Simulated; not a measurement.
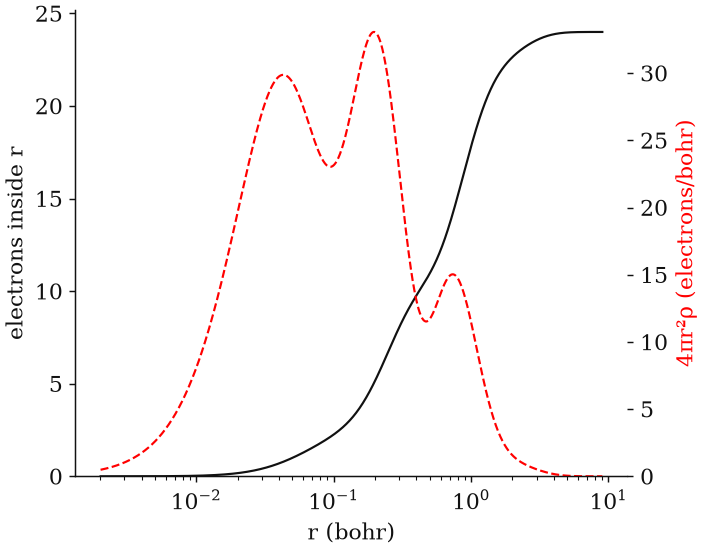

System: the manganese ion Mn⁺, configuration [Ar] 3d5 4s1 (high spin). Method: non-relativistic Kohn-Sham, r2SCAN, spin-polarised, spherical densities, point nucleus; computed with the in-house radial solver.

The plot shows the number of electrons inside radius r (solid) and the radial density 4πr²ρ (dashed).

> What does the plot show?

The count levels off at 24 electrons. Half of them lie within 0.585 bohr, 90 % within 1.56 bohr and 99 % within 3.50 bohr. The radial density has minima at 0.0945 and 0.472 bohr, where the count stands at 2.1 and 10.6; these part the shells that the density resolves.

Time and hardware: the run behind this took 0.25 s of wall time on one thread of Arm Neoverse N1. The host was shared with other jobs.
